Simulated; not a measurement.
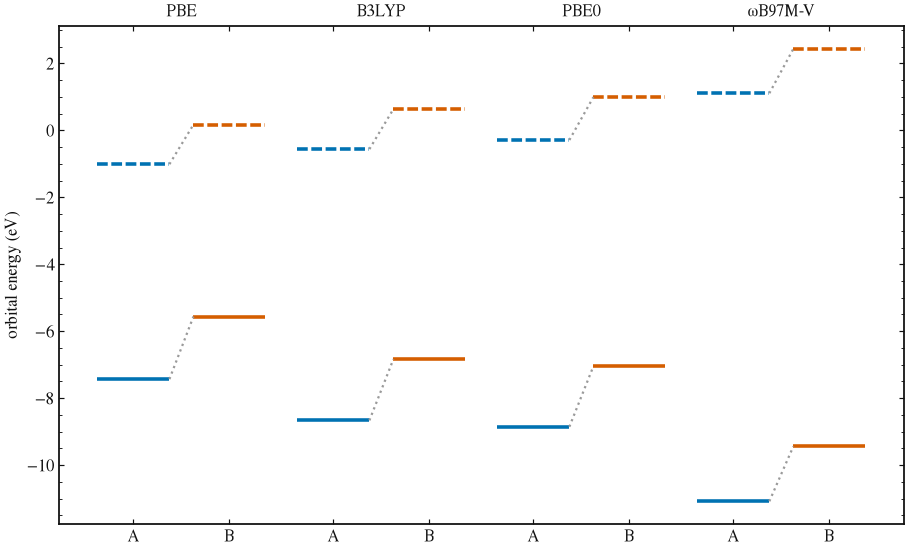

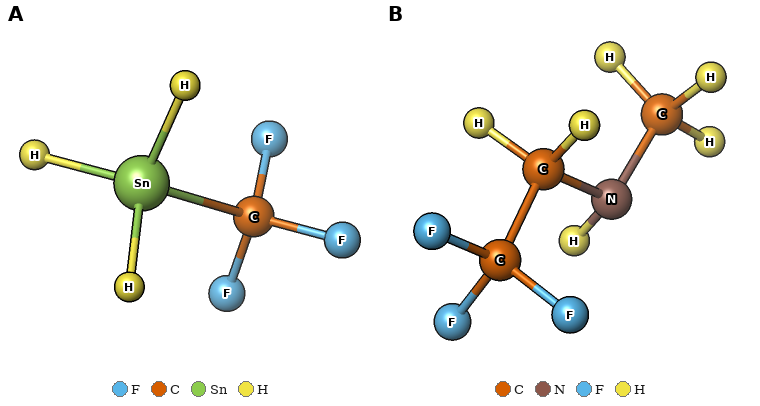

One change: A, CH₃F₃Sn (SMILES F[C](F)(F)[SnH3]), becomes B, C₃H₆F₃N (SMILES CNCC(F)(F)F). SnH₃ on C is replaced by C₂H₆N (bound through C). HOMO (solid) and LUMO (dashed) computed in def2-TZVPP at PBE0-D4/def2-TZVP geometries, both minima by their frequencies, gas phase. Empty levels above zero depend strongly on the basis.

What does the change do to HOMO and LUMO?

Answer. PBE: the HOMO rises by 1.87 eV, the LUMO rises by 1.18 eV, and the separation goes from 6.42 to 5.73 eV. B3LYP: the HOMO rises by 1.83 eV, the LUMO rises by 1.20 eV, and the separation goes from 8.10 to 7.47 eV. PBE0: the HOMO rises by 1.81 eV, the LUMO rises by 1.28 eV, and the separation goes from 8.57 to 8.04 eV. ωB97M-V: the HOMO rises by 1.64 eV, the LUMO rises by 1.33 eV, and the separation goes from 12.19 to 11.88 eV.

Do the functionals agree on the effect?

Answer. They agree on the direction for both levels; the HOMO shift lies between 1.64 and 1.87 eV and the LUMO shift between 1.18 and 1.33 eV, while the separations themselves differ by up to 6.1 eV between functionals.

Caveats: core potentials past krypton; spin-orbit coupling is left out, and with Sn it can shift these values; one conformer of each flexible molecule.
